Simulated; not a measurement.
# MoC2: a trial structure relaxed, part 3 of 4

Where does this trial cell of MoC2 go when cell and atoms are let free?

DFT PBE, scalar-relativistic, plane waves, PAW. The steps go on from the part before.

## (6) Final relaxation

The end of the coarse run is made exact in the group found at a tolerance of 0.06 Å and reduced to its primitive cell.

Input file input.yaml:

```yaml
crystal:
  lattice:
    - [3.4262994897, 0.0, 0.0]
    - [0.0, 3.4262994897, 0.0]
    - [0.0, 0.0, 5.4479984804]
  atoms:
    - { symbol: Mo, position: [0.0, 0.0, 0.0] }
    - { symbol: C, position: [0.5, 0.0, 0.16592859] }
    - { symbol: C, position: [0.0, 0.5, 0.83407141] }
basis:
  ecutwfc: 420
kpoints:
  mp_grid: { grid: [14, 14, 8] }
hamiltonian:
  xc: pbe
scf:
  occupations: { method: gaussian, width: 0.1 }
output:
  forces: true
  stress: true
  eigenvalues: true
relax:
  adjacent_minimum: "off"
  f_tol: 0.01
  max_steps: 80
  cell: { stress_tol: 0.05 }
```

Started as:

```
$ dft run input.yaml --threads 1 --pin off --max-ram 2560MiB --backend cpu --events-out ev --progress --plain --runs-dir out
```

The program printed:

```text
Warning: RAYON_NUM_THREADS=1 ignored (pool sized by the plan → 1); use --threads N
Engine: dft, aarch64-unknown-linux-gnu
Pseudopotentials: kind: paw
Pseudopotential: Mo, paw, valence charge 14, recommended cutoff 420 eV (normal), Mo.paw
Pseudopotential: C, paw, valence charge 4, recommended cutoff 420 eV (normal), C.paw
Functional definition: PBE
  parameter kappa = 0.804
  parameter beta = 0.06672455060314922
  exchange = pbe_x(kappa = kappa, mu = beta*pi^2/3)
  correlation = pbe_c(beta = beta)
Crystal: 3 atoms, lattice volume = 63.957 Å³
Basis set: ecut = 420 eV, 1263 PW (Γ), exchange–correlation on 48×48×80 points (8 copies of the dense FFT grid, shifted against one another)
Bands: 15, of which v1, the nominal top of the filled ones, is band 11 counted from 1 (10 counted from 0)
Symmetry: 8 space group operations
Space group: P-4m2 (ITA 115), of the structure as read, at distance tolerance 4.0e-5 Å
k-points: 180 of 1568 (time reversal used)
Non-local potential: Mo, projectors of the file, l = 0: 3, l = 1: 2, l = 2: 2, l = 3: 1
Non-local potential: C, projectors of the file, l = 0: 2, l = 1: 2, l = 2: 1
PAW form: soft (Blöchl's): semilocal exchange-correlation on the pseudo side does not see the compensation charge
PAW one-centre angular grid: Mo, 590 points (default); XC on 64 Gauss nodes
PAW one-centre angular grid: C, 110 points (default); XC on 64 Gauss nodes
Initial density: superposition of atomic densities (neutral atoms: chi_scale 0, normalization atom), corrected by the library's trained network
Initial wavefunctions: pseudopotential atomic-orbital guess
Functional: x = pbe(κ = 0.804, μ = 0.2195149727645171), c = pbe(β = 0.06672455060314922)
SCF iter   1: F=—  HF=-5452.024070 eV  |F-HF|=—  |Δ(HF+E_count)|=         —  Δρ=9.60e-3  dr2=3.72e-2  ethr=1.77e-3  ⟨swp⟩=5.8  Hψ=14073  notcnv=0
preconditioner: auto → LDOS  [metal: Δε(μ)=0.005 eV  Ē_g=6.891 eV  σ=0.100 eV  W_gap=0.03  n_scr=14 (ndim 8)  ℏωp=17.4 eV  f_vac=0.216  D(μ)=1.65/eV (n_scr^D=6)  β→1.0]
SCF iter   2: F=—  HF=-5452.020793 eV  |F-HF|=—  |Δ(HF+E_count)|=   3.28e-3  Δρ=2.28e-3  dr2=1.73e-3  ethr=1.69e-4  ⟨swp⟩=2.4  Hψ=6016  notcnv=0  defer=5
SCF iter   3: F=—  HF=-5452.021122 eV  |F-HF|=—  |Δ(HF+E_count)|=   3.29e-4  Δρ=6.16e-4  dr2=2.45e-4  ethr=7.86e-6  ⟨swp⟩=2.1  Hψ=4299  notcnv=0  defer=5
SCF iter   4: F=—  HF=-5452.021086 eV  |F-HF|=—  |Δ(HF+E_count)|=   3.65e-5  Δρ=2.02e-4  dr2=2.08e-5  ethr=1.12e-6  ⟨swp⟩=2.5  Hψ=4089  notcnv=0  defer=5
SCF iter   5: F=—  HF=-5452.021120 eV  |F-HF|=—  |Δ(HF+E_count)|=   3.46e-5  Δρ=3.91e-5  dr2=9.55e-7  ethr=9.45e-8  ⟨swp⟩=2.4  Hψ=4007  notcnv=0  defer=5
SCF iter   6: F=-5452.021120 eV  HF=-5452.021120 eV  |F-HF|=3.32e-9  |Δ(HF+E_count)|=   1.74e-8  Δρ=5.84e-6  dr2=1.44e-8  ethr=4.55e-10  ⟨swp⟩=6.1  Hψ=13245  notcnv=0
SCF 1 converged in 6 iterations: F = -5452.021120 eV  dr2 = 1.44e-8
relax step   1: F+E_penalty+E_count = -5452.02112019 eV  Δ(F+E_penalty+E_count) = +0.000e0 eV  max|allowed force component| = 6.044e-2 eV/Å  Δτ_max = 0.0000 Å  P = +0.089 GPa  Ω = 63.957 Å³  (6 SCF iters, dr2 threshold 1.00e-7 eV, accepted)
[... from here on, the SCF cycles and remarks between the steps are left out ...]
relax step   2: F+E_penalty+E_count = -5452.02227934 eV  Δ(F+E_penalty+E_count) = -1.159e-3 eV  max|allowed force component| = 2.161e-2 eV/Å  Δτ_max = 0.0092 Å  P = +0.022 GPa  Ω = 64.282 Å³  energy of the carried Pulay correction = -3.328e-4 eV  (5 SCF iters, dr2 threshold 2.84e-7 eV, accepted)
relax step   3: F+E_penalty+E_count = -5452.02256239 eV  Δ(F+E_penalty+E_count) = -2.830e-4 eV  max|allowed force component| = 7.331e-4 eV/Å  Δτ_max = 0.0036 Å  P = -0.034 GPa  Ω = 64.335 Å³  energy of the carried Pulay correction = -3.876e-4 eV  (5 SCF iters, dr2 threshold 7.24e-8 eV, accepted)
relax step   4: F+E_penalty+E_count = -5452.02402036 eV  Δ(F+E_penalty+E_count) = -1.458e-3 eV  max|allowed force component| = 4.235e-2 eV/Å  Δτ_max = 0.0133 Å  P = +0.282 GPa  Ω = 63.182 Å³  energy of the carried Pulay correction = +8.011e-4 eV  (6 SCF iters, dr2 threshold 1.40e-8 eV, accepted)
relax step   5: F+E_penalty+E_count = -5452.02529082 eV  Δ(F+E_penalty+E_count) = -1.270e-3 eV  max|allowed force component| = 2.900e-2 eV/Å  Δτ_max = 0.0127 Å  P = +0.175 GPa  Ω = 62.325 Å³  energy of the carried Pulay correction = +1.699e-3 eV  (5 SCF iters, dr2 threshold 3.00e-7 eV, accepted)
relax step   6: F+E_penalty+E_count = -5452.02807237 eV  Δ(F+E_penalty+E_count) = -2.782e-3 eV  max|allowed force component| = 2.038e-2 eV/Å  Δτ_max = 0.0302 Å  P = +0.113 GPa  Ω = 60.287 Å³  energy of the carried Pulay correction = +3.881e-3 eV  (6 SCF iters, dr2 threshold 1.17e-7 eV, accepted)
relax step   7: F+E_penalty+E_count = -5452.03181150 eV  Δ(F+E_penalty+E_count) = -3.739e-3 eV  max|allowed force component| = 5.311e-2 eV/Å  Δτ_max = 0.0339 Å  P = +0.341 GPa  Ω = 57.928 Å³  energy of the carried Pulay correction = +6.500e-3 eV  (6 SCF iters, dr2 threshold 5.47e-8 eV, accepted)
relax step   8: F+E_penalty+E_count = -5452.03906549 eV  Δ(F+E_penalty+E_count) = -7.254e-3 eV  max|allowed force component| = 1.206e-1 eV/Å  Δτ_max = 0.0428 Å  P = +0.781 GPa  Ω = 55.011 Å³  energy of the carried Pulay correction = +9.882e-3 eV  (6 SCF iters, dr2 threshold 3.00e-7 eV, accepted)
relax step   9: F+E_penalty+E_count = -5452.05521818 eV  Δ(F+E_penalty+E_count) = -1.615e-2 eV  max|allowed force component| = 1.836e-1 eV/Å  Δτ_max = 0.0440 Å  P = +1.031 GPa  Ω = 52.235 Å³  energy of the carried Pulay correction = +1.326e-2 eV  (6 SCF iters, dr2 threshold 3.00e-7 eV, accepted)
relax step  10: F+E_penalty+E_count = -5452.09701211 eV  Δ(F+E_penalty+E_count) = -4.179e-2 eV  max|allowed force component| = 2.170e-1 eV/Å  Δτ_max = 0.0482 Å  P = +0.557 GPa  Ω = 49.653 Å³  energy of the carried Pulay correction = +1.655e-2 eV  (6 SCF iters, dr2 threshold 3.00e-7 eV, accepted)
relax step  11: F+E_penalty+E_count = -5452.18548373 eV  Δ(F+E_penalty+E_count) = -8.847e-2 eV  max|allowed force component| = 3.624e-1 eV/Å  Δτ_max = 0.0502 Å  P = +0.355 GPa  Ω = 46.978 Å³  energy of the carried Pulay correction = +2.012e-2 eV  (6 SCF iters, dr2 threshold 3.00e-7 eV, accepted)
relax step  12: F+E_penalty+E_count = -5452.36003799 eV  Δ(F+E_penalty+E_count) = -1.746e-1 eV  max|allowed force component| = 5.691e-1 eV/Å  Δτ_max = 0.0551 Å  P = -0.245 GPa  Ω = 44.338 Å³  energy of the carried Pulay correction = +2.382e-2 eV  (6 SCF iters, dr2 threshold 3.00e-7 eV, accepted)
relax step  13: F+E_penalty+E_count = -5452.61079673 eV  Δ(F+E_penalty+E_count) = -2.508e-1 eV  max|allowed force component| = 8.376e-1 eV/Å  Δτ_max = 0.0567 Å  P = +0.481 GPa  Ω = 41.582 Å³  energy of the carried Pulay correction = +2.787e-2 eV  (6 SCF iters, dr2 threshold 3.00e-7 eV, accepted)
relax step  14: F+E_penalty+E_count = -5452.84959742 eV  Δ(F+E_penalty+E_count) = -2.388e-1 eV  max|allowed force component| = 1.043e0 eV/Å  Δτ_max = 0.0667 Å  P = +3.080 GPa  Ω = 38.851 Å³  energy of the carried Pulay correction = +3.211e-2 eV  (6 SCF iters, dr2 threshold 3.00e-7 eV, accepted)
relax step  15: F+E_penalty+E_count = -5452.95449575 eV  Δ(F+E_penalty+E_count) = -1.049e-1 eV  max|allowed force component| = 1.295e-1 eV/Å  Δτ_max = 0.1949 Å  P = -8.778 GPa  Ω = 38.555 Å³  energy of the carried Pulay correction = +3.258e-2 eV  (6 SCF iters, dr2 threshold 3.00e-7 eV, accepted)
relax step  16: F+E_penalty+E_count = -5452.78372628 eV  Δ(F+E_penalty+E_count) = +1.708e-1 eV  max|allowed force component| = 8.382e-1 eV/Å  Δτ_max = 0.1905 Å  P = +22.703 GPa  Ω = 32.679 Å³  energy of the carried Pulay correction = +4.252e-2 eV  (7 SCF iters, dr2 threshold 3.00e-7 eV, rejected (line search))
relax step  17: F+E_penalty+E_count = -5453.05607816 eV  Δ(F+E_penalty+E_count) = -1.016e-1 eV  max|allowed force component| = 2.581e-1 eV/Å  Δτ_max = 0.0574 Å  P = -4.650 GPa  Ω = 37.467 Å³  energy of the carried Pulay correction = +3.433e-2 eV  (10 SCF iters, accepted)
relax step  18: F+E_penalty+E_count = -5453.12830565 eV  Δ(F+E_penalty+E_count) = -7.223e-2 eV  max|allowed force component| = 3.627e-1 eV/Å  Δτ_max = 0.0978 Å  P = -1.693 GPa  Ω = 36.238 Å³  energy of the carried Pulay correction = +3.636e-2 eV  (6 SCF iters, dr2 threshold 3.00e-7 eV, accepted)
relax step  19: F+E_penalty+E_count = -5453.19083852 eV  Δ(F+E_penalty+E_count) = -6.253e-2 eV  max|allowed force component| = 2.806e-1 eV/Å  Δτ_max = 0.1463 Å  P = -0.846 GPa  Ω = 35.041 Å³  energy of the carried Pulay correction = +3.839e-2 eV  (6 SCF iters, dr2 threshold 3.00e-7 eV, accepted)
relax step  20: F+E_penalty+E_count = -5453.24962165 eV  Δ(F+E_penalty+E_count) = -5.878e-2 eV  max|allowed force component| = 3.090e-1 eV/Å  Δτ_max = 0.1950 Å  P = +0.541 GPa  Ω = 33.538 Å³  energy of the carried Pulay correction = +4.099e-2 eV  (6 SCF iters, dr2 threshold 3.00e-7 eV, accepted)
relax step  21: F+E_penalty+E_count = -5453.32043131 eV  Δ(F+E_penalty+E_count) = -7.081e-2 eV  max|allowed force component| = 4.438e-1 eV/Å  Δτ_max = 0.1949 Å  P = +1.274 GPa  Ω = 32.363 Å³  energy of the carried Pulay correction = +4.308e-2 eV  (6 SCF iters, dr2 threshold 3.00e-7 eV, accepted)
relax step  22: F+E_penalty+E_count = -5453.42250575 eV  Δ(F+E_penalty+E_count) = -1.021e-1 eV  max|allowed force component| = 5.530e-1 eV/Å  Δτ_max = 0.1951 Å  P = +2.038 GPa  Ω = 31.324 Å³  energy of the carried Pulay correction = +4.497e-2 eV  (6 SCF iters, dr2 threshold 3.00e-7 eV, accepted)
relax step  23: F+E_penalty+E_count = -5453.58565472 eV  Δ(F+E_penalty+E_count) = -1.631e-1 eV  max|allowed force component| = 3.773e-1 eV/Å  Δτ_max = 0.2000 Å  P = +4.080 GPa  Ω = 30.173 Å³  energy of the carried Pulay correction = +4.711e-2 eV  (6 SCF iters, dr2 threshold 3.00e-7 eV, accepted)
relax step  24: F+E_penalty+E_count = -5453.49776953 eV  Δ(F+E_penalty+E_count) = +8.789e-2 eV  max|allowed force component| = 3.479e-1 eV/Å  Δτ_max = 0.1878 Å  P = -13.247 GPa  Ω = 30.990 Å³  energy of the carried Pulay correction = +4.559e-2 eV  (6 SCF iters, dr2 threshold 3.00e-7 eV, rejected (line search))
relax step  25: F+E_penalty+E_count = -5453.62840402 eV  Δ(F+E_penalty+E_count) = -4.275e-2 eV  max|allowed force component| = 1.750e-2 eV/Å  Δτ_max = 0.0935 Å  P = +0.554 GPa  Ω = 29.873 Å³  energy of the carried Pulay correction = +4.767e-2 eV  (8 SCF iters, accepted)
relax step  26: F+E_penalty+E_count = -5453.59309929 eV  Δ(F+E_penalty+E_count) = +3.530e-2 eV  max|allowed force component| = 8.541e-2 eV/Å  Δτ_max = 0.0242 Å  P = -9.369 GPa  Ω = 31.343 Å³  energy of the carried Pulay correction = +4.494e-2 eV  (6 SCF iters, dr2 threshold 3.00e-7 eV, rejected (line search))
relax step  27: F+E_penalty+E_count = -5453.63160829 eV  Δ(F+E_penalty+E_count) = -3.204e-3 eV  max|allowed force component| = 1.479e-3 eV/Å  Δτ_max = 0.0037 Å  P = +0.191 GPa  Ω = 30.062 Å³  energy of the carried Pulay correction = +4.732e-2 eV  (8 SCF iters, accepted)
relax step  28: F+E_penalty+E_count = -5453.63168626 eV  Δ(F+E_penalty+E_count) = -7.797e-5 eV  max|allowed force component| = 1.769e-4 eV/Å  Δτ_max = 0.0003 Å  P = -0.024 GPa  Ω = 30.136 Å³  energy of the carried Pulay correction = +4.718e-2 eV  (6 SCF iters, dr2 threshold 3.00e-7 eV, accepted)
relax step  29: F+E_penalty+E_count = -5453.62454754 eV  Δ(F+E_penalty+E_count) = +7.139e-3 eV  max|allowed force component| = 1.770e-4 eV/Å  Δτ_max = 0.0000 Å  P = -0.274 GPa  Ω = 30.136 Å³  stress off target by 2.78e-1 GPa  SCF on the basis re-selected at this cell (its energy is not comparable with the rows above)  (6 SCF iters)
relax step  30: F+E_penalty+E_count = -5453.62466829 eV  Δ(F+E_penalty+E_count) = -1.208e-4 eV  max|allowed force component| = 3.517e-6 eV/Å  Δτ_max = 0.0000 Å  P = +0.010 GPa  Ω = 30.096 Å³  energy of the carried Pulay correction = +8.567e-5 eV  (6 SCF iters, dr2 threshold 1.93e-7 eV, accepted)
relax step  31: F+E_penalty+E_count = -5453.62458307 eV  Δ(F+E_penalty+E_count) = +8.523e-5 eV  max|allowed force component| = 3.540e-6 eV/Å  Δτ_max = 0.0000 Å  P = +0.007 GPa  Ω = 30.096 Å³  stress off target by 1.92e-2 GPa  SCF on the basis re-selected at this cell (its energy is not comparable with the rows above)  (7 SCF iters)
basis re-selected at this cell: Δ(F+E_penalty+E_count) = +8.523e-5 eV, ΔP = -0.003 GPa vs the last step (what re-selecting the basis moved, of the pressure what is left beyond the Pulay correction that the steps carried, after the strain that the cell walked since its last selection, with what the two solves' SCF thresholds leave and, on support functions, any second-order correction that the steps lacked; it is no measure of the basis error at this ecutwfc). This SCF's stress stands 1.92e-2 GPa from its target on what of the cell is left free (relax.cell.stress_tol is 5.00e-2 GPa) and its largest allowed force component is 3.54e-6 eV/Å (relax.f_tol is 1.00e-2 eV/Å): within both
SCF converged after 7 iterations
Free energy (F): -5453.624583 eV
Harris-Foulkes:  -5453.624583 eV  (|F-HF|=1.82e-12)
Internal energy: -5453.615385 eV  (E = F + TS)
E sigma→0 (E₀):  -5453.619984 eV
Entropy (-TS):   -0.009198 eV (-3.066 meV/atom)
Fermi energy:    15.833990 eV
--- Per-component energies (eV) ---
  E_band       = -74.155725
  E_kinetic    = 610.691241
  E_local      = -1129.475700  (includes V_loc(G=0)·N_el)
  E_nonlocal   = 195.784907
  E_hartree    = 374.648615
  E_xc         = -278.454110
  E_vxc        = -346.674223  (∫ρ·V_xc dr)
  E_paw        = -3397.067685  (= ΣΔE_a)
  E_vpaw       = -153.779214  (= ΣTr[D̂ρ^β])
  E_aug_tail   = 0.000034  (compensation charges beyond the density's cutoff)
  E_ewald      = -1829.742687
  E_smearing   = -0.009198  (= −TS)
  E_closure    = -0.000000  (closes the sum)
  Σ components = -5453.624583   (vs F -5453.624583, Δ=0.00e0)
--- Forces (eV/Å), atoms counted from 1 ---
  atom   1  Mo    -0.00000000     0.00000000    -0.00000000
  atom   2  C      0.00000000    -0.00000000     0.00000354
  atom   3  C     -0.00000000     0.00000000    -0.00000354
  max |Σ_I F_I| component: 7.81e-22 eV/Å
--- Stress (GPa, compression-positive) ---
        0.000933       0.000000       0.000000
        0.000000       0.000933      -0.000000
        0.000000      -0.000000       0.019160
  P = ⅓ Tr σ = 0.0070 GPa (0.070 kbar)
--- Band table (eV; the first three rows and the last of 180) ---
  k-point 0: bands = ["-46.0259", "-20.1460", "-19.9221", "-19.9221", "0.7372", "7.0856", "11.5755", "12.2244", "12.2244", "14.3680", "15.7421", "15.7421", "16.2190", "17.2720", "19.2661"]
  k-point 1: bands = ["-46.0186", "-20.2333", "-19.9112", "-19.9112", "1.0216", "7.2769", "11.4002", "11.4002", "11.4005", "14.2849", "15.7587", "16.2788", "16.5933", "16.5933", "20.0441"]
  k-point 2: bands = ["-46.0011", "-20.4391", "-19.8848", "-19.8848", "1.7769", "7.8477", "10.1421", "10.1421", "10.4215", "13.6752", "14.9536", "16.4281", "17.7395", "17.7395", "21.4586"]
  k-point 179: bands = ["-45.9385", "-20.6295", "-20.0833", "-20.0833", "4.3774", "4.3774", "10.3551", "10.5388", "12.9721", "13.4242", "13.4242", "17.2440", "17.8395", "20.3056", "20.5293"]
--- Relaxed structure (29 steps of the walk, 26 accepted, 2 SCFs on fresh bases) ---
  F+E_penalty+E_count = -5453.62458307 eV   max|allowed force component| = 3.540e-6 eV/Å   (the final SCF, on the basis selected at the relaxed cell)
  cell:  # Å, volume = 30.0957 Å³
    - [3.183103290599161, 4.125183534133977e-34, 3.8446710538128657e-32]
    - [4.125183534133977e-34, 3.183103290599161, 0.0]
    - [6.113231526250593e-32, 0.0, 2.9703163247381648]
  atoms:
    - { symbol: Mo, position: [3.1025690702648274e-32, -5.323933115622307e-82, -2.1227654917278188e-18] }
    - { symbol: C, position: [0.49999999999999994, 1.244464512141483e-66, 0.4999998337630973] }
    - { symbol: C, position: [2.0784894099845403e-32, 0.49999999999999994, 0.5000001662369027] }
```

Wall time 9.2 min (1 thread of Arm Neoverse V1, shared host); peak memory 0.49 GiB.

Step by step:

| step | E - E(step 1) (eV/cell) | largest force component (eV/Å) | pressure (GPa) | volume (Å³) |
| --- | --- | --- | --- | --- |
| 1 | 0.0000 | 0.0604 | 0.09 | 63.96 |
| 2 | -0.0012 | 0.0216 | 0.02 | 64.28 |
| 3 | -0.0014 | 0.0007 | -0.03 | 64.34 |
| 4 | -0.0029 | 0.0424 | 0.28 | 63.18 |
| 5 | -0.0042 | 0.0290 | 0.17 | 62.32 |
| 6 | -0.0070 | 0.0204 | 0.11 | 60.29 |
| 7 | -0.0107 | 0.0531 | 0.34 | 57.93 |
| 8 | -0.0179 | 0.1206 | 0.78 | 55.01 |
| 9 | -0.0341 | 0.1836 | 1.03 | 52.24 |
| 10 | -0.0759 | 0.2170 | 0.56 | 49.65 |
| 11 | -0.1644 | 0.3624 | 0.35 | 46.98 |
| 12 | -0.3389 | 0.5691 | -0.25 | 44.34 |
| 13 | -0.5897 | 0.8376 | 0.48 | 41.58 |
| 14 | -0.8285 | 1.0432 | 3.08 | 38.85 |
| 15 | -0.9334 | 0.1295 | -8.78 | 38.56 |
| 16 | -0.7626 | 0.8382 | 22.70 | 32.68 |
| 17 | -1.0350 | 0.2581 | -4.65 | 37.47 |
| 18 | -1.1072 | 0.3627 | -1.69 | 36.24 |
| 19 | -1.1697 | 0.2806 | -0.85 | 35.04 |
| 20 | -1.2285 | 0.3090 | 0.54 | 33.54 |
| 21 | -1.2993 | 0.4438 | 1.27 | 32.36 |
| 22 | -1.4014 | 0.5530 | 2.04 | 31.32 |
| 23 | -1.5645 | 0.3773 | 4.08 | 30.17 |
| 24 | -1.4766 | 0.3479 | -13.25 | 30.99 |
| 25 | -1.6073 | 0.0175 | 0.55 | 29.87 |
| 26 | -1.5720 | 0.0854 | -9.37 | 31.34 |
| 27 | -1.6105 | 0.0015 | 0.19 | 30.06 |
| 28 | -1.6106 | 0.0002 | -0.02 | 30.14 |
| 29 | -1.6034 | 0.0002 | -0.27 | 30.14 |
| 30 | -1.6035 | 0.0000 | 0.01 | 30.10 |
| 31 | -1.6035 | 0.0000 | 0.01 | 30.10 |

Step 1 is the start. Steps 29, 31 each repeat the geometry before them on a plane-wave basis chosen anew, so the energy can jump there without any move. Steps 16, 24, 26 were tried and not accepted.

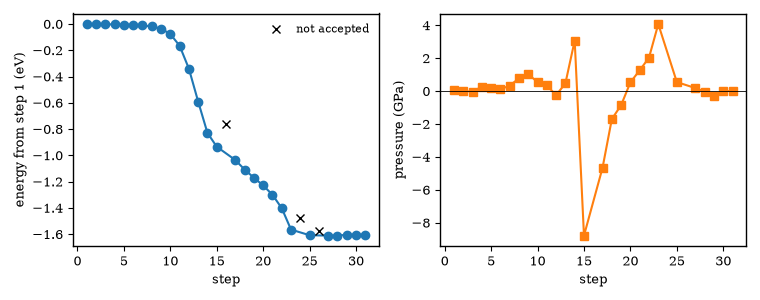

Energy and pressure along the relaxation.

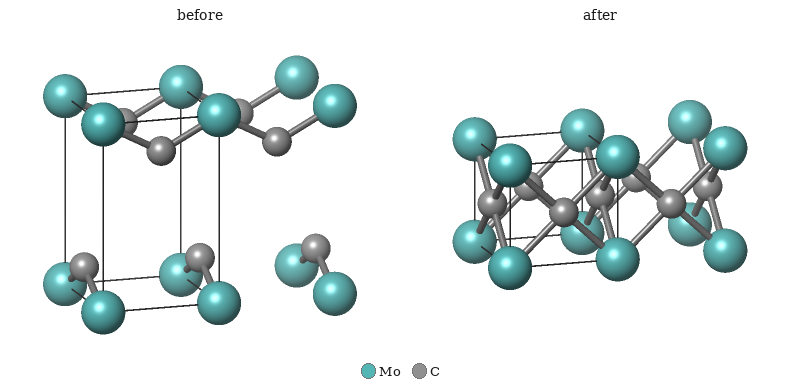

The structure before (left) and after (right) the relaxation, drawn at the same scale.

|  | before | after | change |
| --- | --- | --- | --- |
| a (Å) | 3.426 | 3.183 | -7.1 % |
| b (Å) | 3.426 | 3.183 | -7.1 % |
| c (Å) | 5.448 | 2.970 | -45.5 % |
| volume (Å³/atom) | 21.32 | 10.03 | -52.9 % |
| shortest distance (Å) | 1.937 | 2.177 | +12.4 % |
| space group (0.01 Å) | P-4m2 | P4/mmm | changed |

(Continued in part 4 of 4.)
